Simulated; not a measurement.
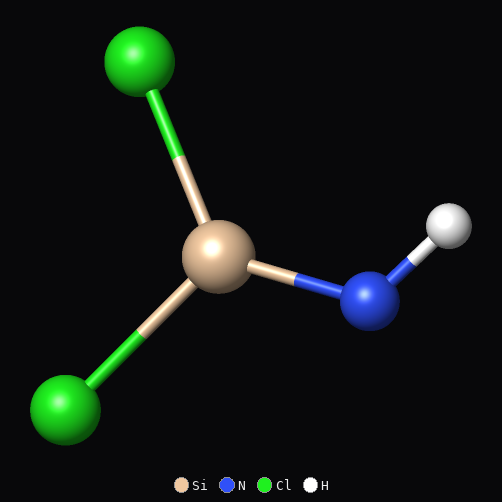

Harmonic vibrations computed with RKS PBE0-D4/def2-TZVP at a stationary point of the same level.

> How many imaginary frequencies does it have?

A minimum: no imaginary frequency, and the lowest mode lies at 196 cm⁻¹.

> List the wavenumbers.

9 modes: 196, 251, 253, 496, 563, 599, 672, 1189, 3632 cm⁻¹.

Timing: the PBE0-D4/def2-TZVP vibrational analysis behind this (5 atoms in its input) needed 34 s (wall time) on 4 threads of Arm Neoverse V1. The host was shared, so the time is rough. The program was a development build.
